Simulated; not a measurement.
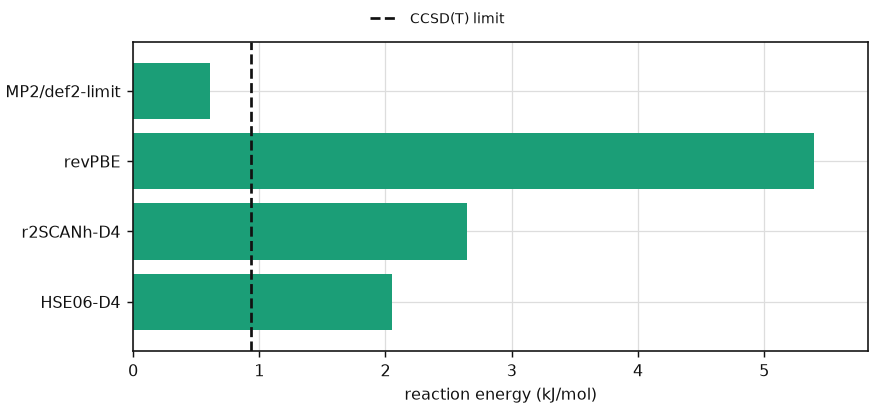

Electronic reaction energy of AlH₃O ([OH][AlH2]) + CH₄O (CO) → CH₅AlO (C[O][AlH2]) + H₂O (O) (SMILES in brackets) at several levels (functionals in def2-TZVPP unless a basis is named), isolated molecules at PBE0-D4 triple-zeta geometries, minima by their frequencies, no zero-point or thermal terms. The line is frozen-core CCSD(T) at the basis limit (MP2 extrapolated from triple and quadruple zeta, plus CCSD(T) less MP2 in a smaller set). No dispersion term is added to revPBE.

Question: What range do the values span, the line included?

Answer: From 0.6 kJ/mol (MP2/def2-limit) to 5.4 kJ/mol (revPBE).

Question: What do zero-point energy and temperature add?

Answer: Zero-point change −3.5 kJ/mol; at 298.15 K and 1 bar the CCSD(T) limit plus thermal terms gives an enthalpy of reaction of 0.2 and a free energy of 1.9 kJ/mol (harmonic PBE0-D4 modes, ideal gas).
